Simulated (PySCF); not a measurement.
# BrBr5: frequency calculation

The run: frequency calculation of BrBr5. Method and program: RKS-based PBE, Br def2-SVP; non-relativistic Hamiltonian; density fitting (PySCF 2.14.0).

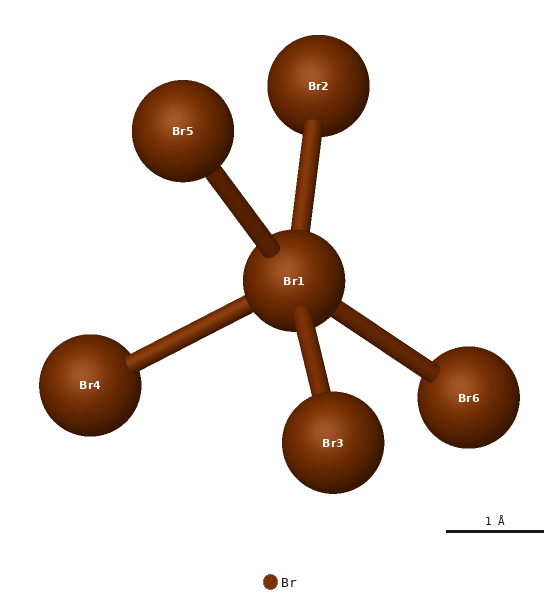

**Figure 1.** The input geometry (ball-and-stick view, seen at a tilt; atoms are numbered from 1 in the order of the input). Bond lengths as drawn: Br–Br 2.58 to 2.61 Å.

## The input
```python
from pyscf import gto, scf, dft
mol = gto.M(atom='''
Br    -0.164082    -0.000294    -0.000000
Br    -0.570341    -0.001020     2.546679
Br    -0.570341    -0.001020    -2.546679
Br     2.445444     0.004375     0.000000
Br    -0.574897     2.545655    -0.000000
Br    -0.565784    -2.547696    -0.000000''',
    basis={'Br': 'def2-SVP'},
    charge=0, spin=0)
mf = dft.RKS(mol, xc='PBE')
mf.grids.atom_grid = (75, 302)
aux = {'Br': 'def2-universal-JKFIT'}
mf = mf.density_fit(auxbasis=aux)
mf.conv_tol = 1e-09
mf.diis_space = 10
mf.max_cycle = 60
mf.verbose = 4
mf.kernel()
```

The script is an equivalent of the set-up of the self-consistent field. The run itself was carried out by a driver, which started from the orbitals of the step before it where there was one and computed the further properties.

Run on 4 threads of Arm Neoverse V1, 24 GiB of memory available, shared host.

Run as:
```bash
OMP_NUM_THREADS=4 python axn.py task.json out
```

## The program's output
```
init E= -15440.6409778441
  HOMO = -0.249956087015531  LUMO = -0.245230958730678  gap/eV = 0.12858
cycle= 1 E= -15440.6409778418  delta_E= 2.36e-09  |g|= 6.88e-05  |ddm|= 0.000215
  HOMO = -0.249962867423035  LUMO = -0.245221996056527  gap/eV = 0.12901
cycle= 2 E= -15440.6409777451  delta_E= 9.67e-08  |g|= 0.000441  |ddm|= 0.00125
  HOMO = -0.249956642695641  LUMO = -0.245231364907516  gap/eV = 0.12858
cycle= 3 E= -15440.6409778423  delta_E= -9.72e-08  |g|= 6.19e-05  |ddm|= 0.00109
  HOMO = -0.249956958400375  LUMO = -0.245230169548426  gap/eV = 0.12862
cycle= 4 E= -15440.6409778442  delta_E= -1.91e-09  |g|= 5.05e-06  |ddm|= 0.000183
  HOMO = -0.249956972555817  LUMO = -0.245230044174614  gap/eV = 0.12863
cycle= 5 E= -15440.6409778442  delta_E= 1.46e-11  |g|= 2.09e-06  |ddm|= 1.24e-05
  HOMO = -0.249956830705768  LUMO = -0.245230210070224  gap/eV = 0.12862
Extra cycle  E= -15440.6409778441  delta_E= 6.55e-11  |g|= 1.47e-05  |ddm|= 3.62e-05
converged SCF energy = -15440.6409778441
```

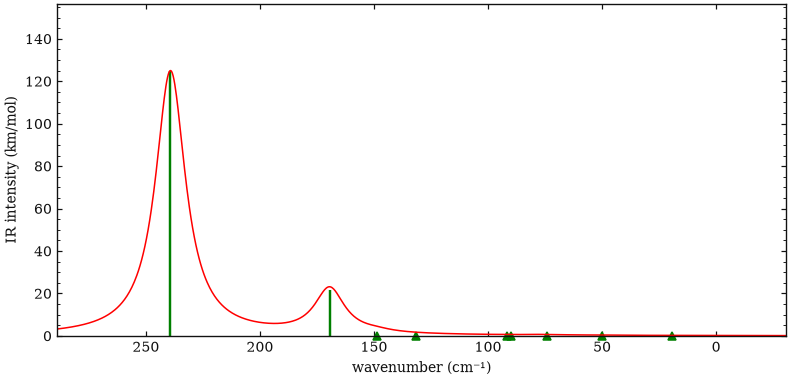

**Figure 2.** Harmonic infrared spectrum, unscaled: sticks (degenerate modes added up, dark ones marked on the axis) with a Lorentzian envelope of 16 cm⁻¹ full width, scaled to the tallest stick. 12 modes from 19 to 239 cm⁻¹, none imaginary. The strongest line is at 239 cm⁻¹ (125 km/mol). All modes, in cm⁻¹ (km/mol): 19 (0.0), 50 (0.0), 50 (0.0), 74 (0.3), 90 (0.0), 90 (0.0), 92 (0.0), 131 (0.0), 149 (0.8), 169 (21), 239 (63), 239 (63).

## Results in brief

```json
{"quantity": "outcome", "value": "converged"}
{"quantity": "total energy", "value": "−15440.640978 hartree"}
{"quantity": "HOMO", "value": "−6.80 eV"}
{"quantity": "LUMO", "value": "−6.67 eV"}
{"quantity": "zero-point energy", "value": "0.003175 hartree"}
{"quantity": "dipole moment", "value": "0.13 D"}
{"quantity": "wavenumbers, lowest and highest", "value": "19 and 239 cm⁻¹"}
{"quantity": "wall time", "value": "2.9 min (CPU time 10 min)"}
{"quantity": "peak memory", "value": "2.2 GiB"}
```

Checks after the run noted: a mode under 25 cm-1 is near the numerical noise.
